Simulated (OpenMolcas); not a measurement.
## C₃H₇B (charge +1): excited-state calculation (part 1 of 4)

- system: C₃H₇B, charge +1, multiplicity 2
- method: NEVPT2/ANO-RCC-VDZ, DKH2 (OpenMolcas 26.06)

The geometry is that of the parent species in another charge or spin state. The geometry comes from this level: PBE0-D4/def2-TZVP.

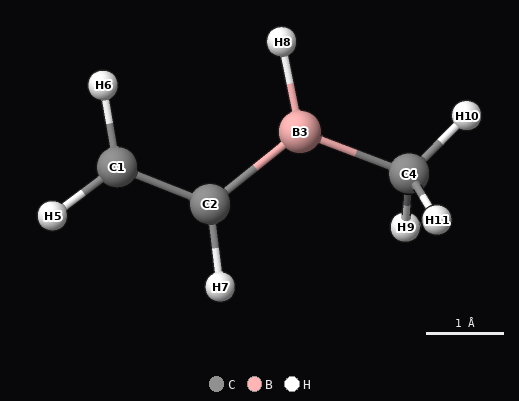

Figure 1. The structure (ball-and-stick view, seen at a tilt; atoms are numbered from 1 in the order of the input).

The input:
```
* C3H7B NEVPT2
>>> EXPORT MOLCAS_PRINT=2

&GATEWAY
 Coord
 11
 angstrom
 C       -1.811200       0.396800       0.970100
 C       -0.942800      -0.124700       0.097600
 B        0.556800       0.239600       0.148600
 C        1.587000      -0.368900      -0.853000
 H       -2.871700       0.158400       0.964800
 H       -1.475800       1.092700       1.734300
 H       -1.331100      -0.818800      -0.648500
 H        0.894500       1.017600       1.001800
 H        1.279900      -0.144300      -1.882900
 H        2.618100      -0.040700      -0.722200
 H        1.561700      -1.464800      -0.790200
 Basis=ANO-RCC-VDZ
 Group=NoSym

&SEWARD

&RASSCF
 FileOrb=$CurrDir/step2.RasOrb
 Spin=2
 Nactel=1 0 0
 Inactive=14
 Ras2=2
 CIRoot=2 2 1
 OrbListing=NoCore

&CASPT2
 SC-NEVPT2
 Multistate=all
```

Run on 1 thread of Intel Xeon @ 2.50GHz (Skylake/Cascade Lake), 176 GiB of memory available, shared host.

Launch command:
```bash
export MOLCAS_MEM=1860
pymolcas step9.input > step9.log
```

Output:
```
--- Start Module: gateway ---

                                              &GATEWAY

                       available to each process: 1.9 GB of memory, 1 thread

++    Symmetry information:
      ---------------------

                    Character Table for C1

                             E
                    a        1  x, y, xy, Rz, z, xz, Ry, yz, Rx, I
--

++    Basis set information:
      ----------------------

      Basis set label: C.ANO-RCC...3S2P.

      Electronic valence basis set:
      ------------------
      Associated Effective Charge   6.000000 au
      Associated Actual Charge      6.000000 au
      Nuclear Model: Point charge

      Shell  nPrim  nBasis  Cartesian Spherical Contaminant
         s      14       3        X
         p       9       2        X

      Basis set label: B.ANO-RCC...3S2P.

      Electronic valence basis set:
      ------------------
      Associated Effective Charge   5.000000 au
      Associated Actual Charge      5.000000 au
      Nuclear Model: Point charge

      Shell  nPrim  nBasis  Cartesian Spherical Contaminant
         s      14       3        X
         p       9       2        X

      Basis set label: C.ANO-RCC...3S2P.

      Electronic valence basis set:
      ------------------
      Associated Effective Charge   6.000000 au
      Associated Actual Charge      6.000000 au
      Nuclear Model: Point charge

      Shell  nPrim  nBasis  Cartesian Spherical Contaminant
         s      14       3        X
         p       9       2        X

      Basis set label: H.ANO-RCC...2S.

      Electronic valence basis set:
      ------------------
      Associated Effective Charge   1.000000 au
      Associated Actual Charge      1.000000 au
      Nuclear Model: Point charge

      Shell  nPrim  nBasis  Cartesian Spherical Contaminant
         s       8       2        X
--

++    Molecular structure info:
      -------------------------

                    ************************************************
                    **** Cartesian Coordinates / bohr, angstrom ****
                    ************************************************

     Center  Label                x              y              z                     x              y              z
        1      C1              -3.422672       0.749843       1.833223             -1.811200       0.396800       0.970100
        2      C2              -1.781634      -0.235649       0.184437             -0.942800      -0.124700       0.097600
        3      B3               1.052200       0.452778       0.280813              0.556800       0.239600       0.148600
        4      C4               2.998995      -0.697120      -1.611936              1.587000      -0.368900      -0.853000
        5      H5              -5.426727       0.299333       1.823208             -2.871700       0.158400       0.964800
        6      H6              -2.788858       2.064904       3.277352             -1.475800       1.092700       1.734300
        7      H7              -2.515414      -1.547308      -1.225487             -1.331100      -0.818800      -0.648500
        8      H8               1.690360       1.922985       1.893128              0.894500       1.017600       1.001800
        9      H9               2.418660      -0.272687      -3.558165              1.279900      -0.144300      -1.882900
       10      H10              4.947492      -0.076912      -1.364760              2.618100      -0.040700      -0.722200
       11      H11              2.951185      -2.768071      -1.493262              1.561700      -1.464800      -0.790200

                    ***************************************
                    *    InterNuclear Distances / bohr    *
                    ***************************************

               1 C1            2 C2            3 B3            4 C4            5 H5            6 H6
    1 C1       0.000000
    2 C2       2.526400        0.000000
    3 B3       4.745809        2.917847        0.000000
    4 C4       7.429713        5.127800        2.948692        0.000000
    5 H5       2.054092        4.032180        6.661757        9.153465        0.000000
    6 H6       2.053439        3.984114        5.131463        8.064314        3.491436        0.000000
    7 H7       3.931378        2.060769        4.358573        5.592931        4.602213        5.779135
    8 H8       5.246232        4.431034        2.273393        4.567598        7.300278        4.690374
    9 H9       8.014600        5.625915        4.138994        2.074786        9.530817        8.905441
   10 H10      8.998348        6.906978        4.261665        2.059707       10.859517        9.272955
   11 H11      8.004204        5.623825        4.138521        2.074899        9.518263        8.891822

               7 H7            8 H8            9 H9           10 H10          11 H11
    7 H7       0.000000
    8 H8       6.281499        0.000000
    9 H9       5.604564        5.921824        0.000000
   10 H10      7.607656        5.022184        3.353259        0.000000
   11 H11      5.607645        5.921429        3.282430        3.353221        0.000000

                    *******************************************
                    *    InterNuclear Distances / angstrom    *
                    *******************************************

               1 C1            2 C2            3 B3            4 C4            5 H5            6 H6
    1 C1       0.000000
    2 C2       1.336913        0.000000
    3 B3       2.511374        1.544058        0.000000
    4 C4       3.931635        2.713515        1.560380        0.000000
    5 H5       1.086979        2.133738        3.525250        4.843805        0.000000
    6 H6       1.086633        2.108302        2.715453        4.267451        1.847589        0.000000
    7 H7       2.080395        1.090512        2.306457        2.959652        2.435386        3.058187
    8 H8       2.776186        2.344802        1.203028        2.417069        3.863141        2.482039
    9 H9       4.241143        2.977106        2.190261        1.097930        5.043491        4.712556
   10 H10      4.761721        3.655015        2.255176        1.089950        5.746609        4.907036
   11 H11      4.235642        2.976000        2.190011        1.097989        5.036848        4.705349

               7 H7            8 H8            9 H9           10 H10          11 H11
    7 H7       0.000000
    8 H8       3.324026        0.000000
    9 H9       2.965808        3.133694        0.000000
   10 H10      4.025798        2.657625        1.774468        0.000000
   11 H11      2.967438        3.133485        1.736987        1.774448        0.000000

                    **************************************
                    *    Valence Bond Angles / degree    *
                    **************************************
                          Atom centers                 Phi
                      2 C2       1 C1       5 H5       123.02
                      2 C2       1 C1       6 H6       120.55
                      5 H5       1 C1       6 H6       116.43
                      1 C1       2 C2       3 B3       121.15
                      1 C1       2 C2       7 H7       117.61
                      3 B3       2 C2       7 H7       121.24
                      2 C2       3 B3       4 C4       121.87
                      2 C2       3 B3       8 H8       116.66
                      4 C4       3 B3       8 H8       121.47
                      3 B3       4 C4       9 H9       109.74
                      3 B3       4 C4      10 H10      115.48
                      3 B3       4 C4      11 H11      109.71
                      9 H9       4 C4      10 H10      108.40
                      9 H9       4 C4      11 H11      104.56
                     10 H10      4 C4      11 H11      108.39

           ***************************************************************
           *              Valence Dihedral Angles / degree               *
           ***************************************************************
                    Atom centers                       Phi1     Phi2     Theta
           5 H5       1 C1       2 C2       7 H7        123.02   117.61     0.07
           6 H6       1 C1       2 C2       7 H7        120.55   117.61   179.94
           3 B3       2 C2       1 C1       5 H5        121.15   123.02  -179.72
           3 B3       2 C2       1 C1       6 H6        121.15   120.55     0.15
           1 C1       2 C2       3 B3       4 C4        121.15   121.87   179.44
           1 C1       2 C2       3 B3       8 H8        121.15   116.66    -0.51
           7 H7       2 C2       3 B3       8 H8        121.24   116.66   179.71
           4 C4       3 B3       2 C2       7 H7        121.87   121.24    -0.34
           2 C2       3 B3       4 C4       9 H9        121.87   109.74    57.23
           2 C2       3 B3       4 C4      10 H10       121.87   115.48  -179.93
           2 C2       3 B3       4 C4      11 H11       121.87   109.71   -57.12
           8 H8       3 B3       4 C4       9 H9        121.47   109.74  -122.83
           8 H8       3 B3       4 C4      10 H10       121.47   115.48     0.01
           8 H8       3 B3       4 C4      11 H11       121.47   109.71   122.83
--

            Nuclear Potential Energy             98.72225059 au

--- Stop Module: gateway /rc=_RC_ALL_IS_WELL_ ---

--- Start Module: seward ---

                                              &SEWARD

                       available to each process: 1.9 GB of memory, 1 thread

               SEWARD will generate:
                  Multipole Moment integrals up to order  2
                  Kinetic Energy integrals
                  Nuclear Attraction integrals (point charge)
                  One-Electron Hamiltonian integrals
                  Velocity integrals
                  Relativistic Douglas-Kroll-Hess integrals:
                    - Parametrization         : EXP
                    - DKH order of Hamiltonian: 2
                    - DKH order of Properties : 0
                         - multipole moment operators
                         - electric potential operators
                         - contact operators
                  Orbital angular momentum around ( -0.2514   0.0446   0.1352 )
                  Velocity quadrupole around ( -0.2514   0.0446   0.1352 )
                  Atomic mean-field integrals
                  Two-Electron Repulsion integrals

                   Integrals are discarded if absolute value <: 1.00E-14
                   Integral cutoff threshold is set to       <: 1.00E-16

            Nuclear Potential Energy             98.72225059 au

      Basis set specifications :
      Symmetry species         a
      Basis functions           50

--- Stop Module: seward /rc=_RC_ALL_IS_WELL_ ---
--- Module seward spent 4 seconds ---

--- Start Module: rasscf ---

                                              &RASSCF

                       available to each process: 1.9 GB of memory, 1 thread

      Header of the ONEINT file:
      --------------------------

      OrdInt status: non-squared

      Cartesian coordinates in angstrom:
      -----------------------------------------------------
      No.  Label        X            Y            Z
      -----------------------------------------------------
       1   C1        -1.81120000   0.39680000   0.97010000
       2   C2        -0.94280000  -0.12470000   0.09760000
       3   B3         0.55680000   0.23960000   0.14860000
       4   C4         1.58700000  -0.36890000  -0.85300000
       5   H5        -2.87170000   0.15840000   0.96480000
       6   H6        -1.47580000   1.09270000   1.73430000
       7   H7        -1.33110000  -0.81880000  -0.64850000
       8   H8         0.89450000   1.01760000   1.00180000
       9   H9         1.27990000  -0.14430000  -1.88290000
      10   H10        2.61810000  -0.04070000  -0.72220000
      11   H11        1.56170000  -1.46480000  -0.79020000
      -----------------------------------------------------
      Nuclear repulsion energy =   98.72225059

++    Wave function specifications:
      -----------------------------

      Number of closed shell electrons          28
      Number of electrons in active shells       1
      Max number of holes in RAS1 space          0
      Max nr of electrons in RAS3 space          0
      Number of inactive orbitals               14
      Number of active orbitals                  2
      Number of secondary orbitals              34
      Spin quantum number                      0.5
      State symmetry                             1
--

++    Orbital specifications:
      -----------------------

      Symmetry species                           1
                                                 a
      Frozen orbitals                            0
      Inactive orbitals                         14
      Active orbitals                            2
      RAS1 orbitals                              0
      RAS2 orbitals                              2
      RAS3 orbitals                              0
      Secondary orbitals                        34
      Deleted orbitals                           0
      Number of basis functions                 50
--

++    CI expansion specifications:
      ----------------------------

      Number of CSFs                             2
      Number of determinants                     2
      Number of root(s) required                 2
      Root chosen for geometry opt.              2
      CI roots used                              1     2
      weights                                0.500 0.500
      highest root included in the CI            2
      max. size of the explicit Hamiltonian      2
--

++    Optimization specifications:
      ----------------------------

      RASSCF algorithm: Conventional
      Maximum number of macro iterations       200
      Maximum number of SX iterations          100
      Threshold for RASSCF energy            1.000E-08
      Threshold for max MO rotation          1.000E-01
      Threshold for max BLB element          1.000E-04
      Level shift parameter                  5.000E-01
      Make Quasi-Newton update
--

      The MO-coefficients are taken from the file:
      step2.RasOrb
      Title: RASSCF average (pseudo-natural) orbitals

      Total molecular charge    1.00

      ************************************************************************************************************************
      *                                            Wave function control section                                             *
      ************************************************************************************************************************

                                         RASSCF iterations: Energy and convergence statistics
                                         ----------------------------------------------------

          iter iter root      energy       change     param      element    value   shift minimum  type update hh:mm:ss
 Nr of preliminary CI iterations:   1
        1   1    8    0  -141.84683010    0.00E+00  -5.97E-02    8  36 1 -6.28E-02*  0.28   0.00    SX    NO    0:00:00
        2   1    7    0  -141.88423218   -3.74E-02* -4.38E-02   13  15 1 -1.57E-02*  0.24   0.00    SX    NO    0:00:00
        3   1    7    0  -141.88854776   -4.32E-03* -3.37E-02   13  16 1 -1.41E-02*  0.24   0.00    SX    NO    0:00:00
        4   1    7    0  -141.89067583   -2.13E-03* -2.43E-02   13  16 1 -1.37E-02*  0.24   0.00    SX    NO    0:00:00
        5   1    7    0  -141.89205304   -1.38E-03* -8.41E-02   13  16 1 -1.30E-02*  0.24   2.50    QN   YES    0:00:00
        6   1    6    0  -141.89529225   -3.24E-03*  3.84E-02   13  16 1 -8.69E-03*  0.25   1.35    QN   YES    0:00:00
        7   1    6    0  -141.89598506   -6.93E-04*  3.68E-02   13  16 1 -5.87E-03*  0.25   1.72    QN   YES    0:00:00
        8   1    6    0  -141.89655713   -5.72E-04*  3.25E-02   15  20 1  3.83E-03*  0.25   1.97    LS   YES    0:00:00
        9   1    6    0  -141.89673779   -1.81E-04*  2.05E-02   15  20 1  3.78E-03*  0.25   1.09    QN   YES    0:00:00
       10   1    6    0  -141.89697561   -2.38E-04*  1.87E-02   15  20 1  1.88E-03*  0.25   1.96    LS   YES    0:00:00
       11   1    6    0  -141.89705044   -7.48E-05*  2.31E-03   13  34 1 -1.07E-03*  0.24   1.05    QN   YES    0:00:00
       12   1    5    0  -141.89706597   -1.55E-05* -1.02E-03   13  15 1 -4.83E-04*  0.25   1.42    QN   YES    0:00:00
       13   1    5    0  -141.89707016   -4.19E-06* -6.14E-04   13  15 1 -2.12E-04*  0.25   1.25    QN   YES    0:00:00
       14   1    5    0  -141.89707080   -6.40E-07* -2.98E-04    9  16 1  1.24E-04*  0.25   1.45    QN   YES    0:00:00
       15   1    4    0  -141.89707102   -2.21E-07*  1.73E-04   10  15 1 -7.41E-05   0.25   1.52    QN   YES    0:00:00
       16   1    4    0  -141.89707111   -9.08E-08*  1.42E-04    8  15 1  4.14E-05   0.25   1.46    QN   YES    0:00:00
       17   1    4    0  -141.89707114   -2.89E-08*  6.25E-05   13  15 1  2.13E-05   0.25   1.36    QN   YES    0:00:00
       18   1    4    0  -141.89707115   -6.49E-09  -1.76E-05   13  20 1 -8.42E-06   0.25   1.34    QN   YES    0:00:00
      Convergence after 18 iterations
       19   1    4    0  -141.89707115   -1.34E-09  -1.76E-05   13  20 1 -4.15E-06   0.25   1.34    QN   YES    0:00:00
```

Time and hardware: the OpenMolcas run behind this (11 atoms in its input) took 9.9 s of wall time on one thread of Intel Xeon Platinum 8259CL (Skylake/Cascade Lake). The machine was shared with other jobs, which can slow a run.
